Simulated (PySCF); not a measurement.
**C4H11BOSi: density, localisation and related maps**

The calculation's input:

```
{"job": {"kind": "nmr", "xc": "PBE0", "basis": "pcSseg-1"}, "charge": 0, "multiplicity": 1}
C      2.876474    -0.885441    -0.246252
C      1.651877    -0.449611    -0.538593
B      0.736345     0.312327     0.449373
C     -0.772333     0.494270     0.141544
Si    -1.041256     2.213459    -0.691867
O     -1.368305    -0.330459    -0.871025
C     -1.588269    -1.648546    -0.459352
H      3.319723    -0.704238     0.720704
H      3.482501    -1.447087    -0.941960
H      1.265200    -0.682574    -1.526807
H      1.170715     0.801622     1.422578
H     -1.413292     0.476130     1.037107
H     -0.333381     2.226643    -1.969967
H     -2.482776     2.344966    -0.902444
H     -0.552186     3.287816     0.177860
H     -2.042564    -2.172639    -1.299747
H     -2.269129    -1.687605     0.403121
H     -0.648104    -2.142716    -0.180687
```

Run with:

```sh
OMP_NUM_THREADS=1 python probes_run.py task.json out
```

Geometry: GFN2-xTB.

All numbers below come from PySCF 2.14.0, PBE0/pcSseg-1, SCF density, gas phase, non-relativistic.

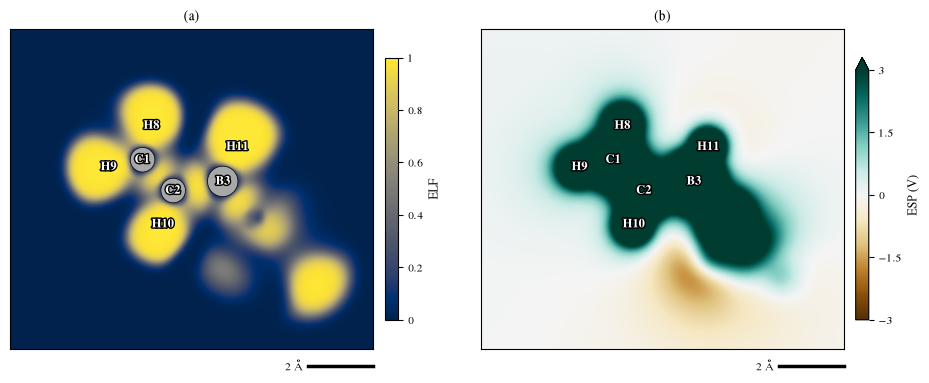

Figure 1. (a) ELF; (b) molecular electrostatic potential on the plane of atoms H8, C1 and H9. Grey discs cover the atomic cores in the ELF map.

### Describe what can be read from this map.

The section cuts through C, B and H sites. C–C (1.33 Å): the ELF peaks at about 0.95 between the atoms (a multiple bond). C–B (1.55 Å): the ELF peaks at about 1 between the atoms; localised, covalent bonding. C–H (1.08 Å): the ELF climbs to about 1 towards the hydrogen, as it does in any bond to H (a covalent bond by its length). B–H (1.17 Å): the ELF climbs to about 1 towards the hydrogen (an ordinary covalent bond to hydrogen). In this plane, outside the dense part of the molecule, the potential is most negative (−1.6 V) near O6, which lies off the plane.

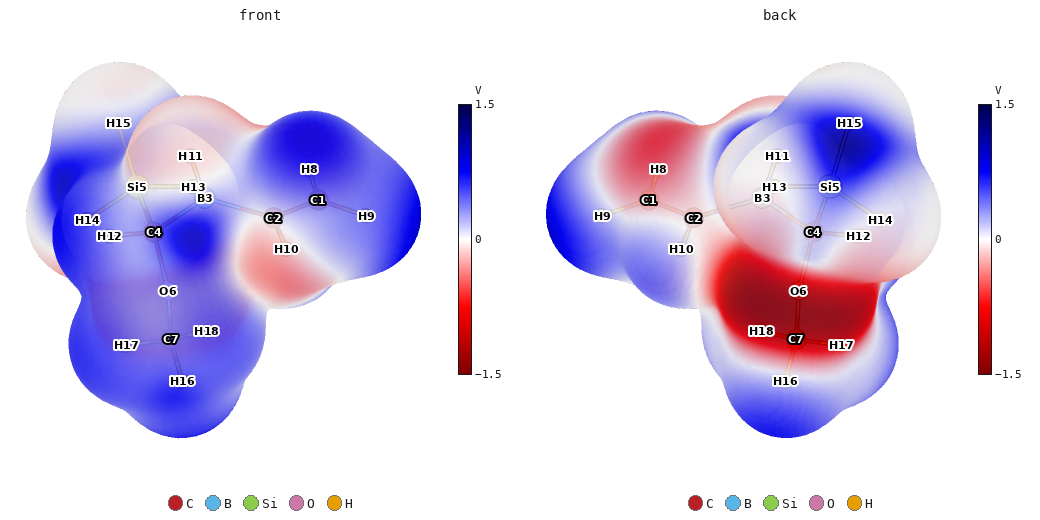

Figure 2. The molecular electrostatic potential painted on the density surface at 0.002 e/bohr³, seen from the front and from behind; the colour scale runs from red (negative) to blue (positive).

### Where is the surface potential most negative and most positive?

The most negative region (about −1.4 V, or −32 kcal/mol for a unit charge) lies over O6, the most positive (about +1.1 V, or +25 kcal/mol for a unit charge) over B3 and Si5. O6 is a likely acceptor of a hydrogen bond.

The PBE0/pcSseg-1 NMR shielding run behind this (18 atoms in its input) needed 64 s (wall time) on one thread of Arm Neoverse N1, with a peak memory of 0.82 GiB. The host was shared with other jobs, which can slow a run.
